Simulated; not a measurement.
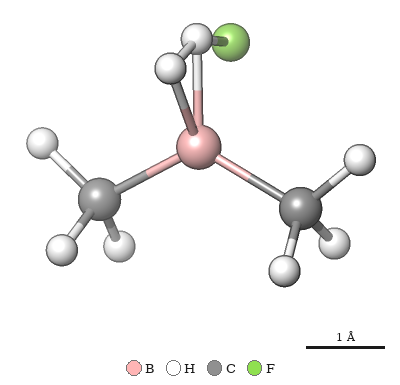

C2H8BF, before the constrained relaxation. The picture is a ball-and-stick view, seen at a tilt.

The reaction that was planned forms B1–F6, H2–H5 and breaks B1–H2, H5–F6 (atoms numbered from 1 in input order).

All numbers below come from RKS PBE0-D4/def2-SVP.

Input
```yaml
crystal:
  periodic: [false, false, false]
  atoms:
    - {symbol: B, position_ang: [0.178800, 0.207800, -0.077800]}
    - {symbol: H, position_ang: [1.481300, 0.576700, -0.756000]}
    - {symbol: C, position_ang: [0.427500, -0.515200, 1.309600]}
    - {symbol: C, position_ang: [-0.925900, -0.247000, -1.118000]}
    - {symbol: H, position_ang: [0.976000, 1.337000, -0.392900]}
    - {symbol: F, position_ang: [0.047400, 1.864500, 0.173800]}
    - {symbol: H, position_ang: [1.114700, 0.031000, 1.951200]}
    - {symbol: H, position_ang: [-0.500500, -0.637300, 1.862800]}
    - {symbol: H, position_ang: [0.840500, -1.511100, 1.166100]}
    - {symbol: H, position_ang: [-0.790600, -1.287400, -1.409700]}
    - {symbol: H, position_ang: [-1.920800, -0.169600, -0.681500]}
    - {symbol: H, position_ang: [-0.928400, 0.350600, -2.027600]}
basis:
  gaussian: {orbitals: def2-SVP}
hamiltonian: {xc: pbe0, dispersion: d4}
relax: {f_tol: 0.08, max_steps: 120, escape_saddle: false, constraints: [{distance: [0, 5]}, {distance: [1, 4]}, {distance: [0, 1]}, {distance: [4, 5]}]}
```

### Where does the constrained relaxation end?

The largest moves after the best rigid fit, 0.065 Å, are those of B1 and H2. Largest moves by element: B 0.065 Å, H 0.064 Å, C 0.015 Å, F 0.012 Å. Among the contacts that change: B1–H5 1.418 → 1.471 Å, B1–C3 1.584 → 1.568 Å, C3–H7 1.087 → 1.100 Å. Bond angles that change, for instance: C3–B1–C4 123.6° → 126.5°, B1–C4–H11 110.7° → 108.5°, B1–C3–H8 111.3° → 109.1°. The optimiser took 3 steps.

Final geometry:

```xyz
12

B     0.1220    0.2109   -0.0457
H     1.4321    0.5479   -0.7259
C     0.4350   -0.5102    1.3115
C    -0.9157   -0.2480   -1.1285
H     0.9795    1.3541   -0.3937
F     0.0459    1.8762    0.1697
H     1.1738    0.0228    1.9277
H    -0.4959   -0.6006    1.8961
H     0.8057   -1.5330    1.1341
H    -0.7491   -1.2988   -1.4147
H    -1.9268   -0.1884   -0.6907
H    -0.9066    0.3670   -2.0398
```

After the run, drawn alike:

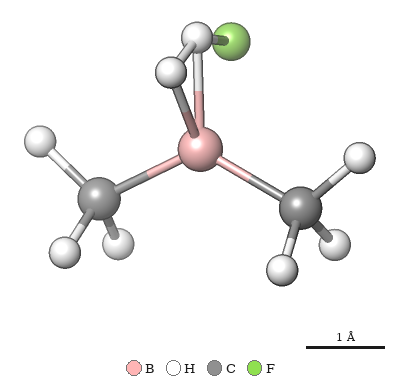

Time and hardware: the PBE0-D4/def2-SVP run behind this (12 atoms in its input) took 3.2 s of wall time on 4 threads (processor not recorded). The program was a development build.
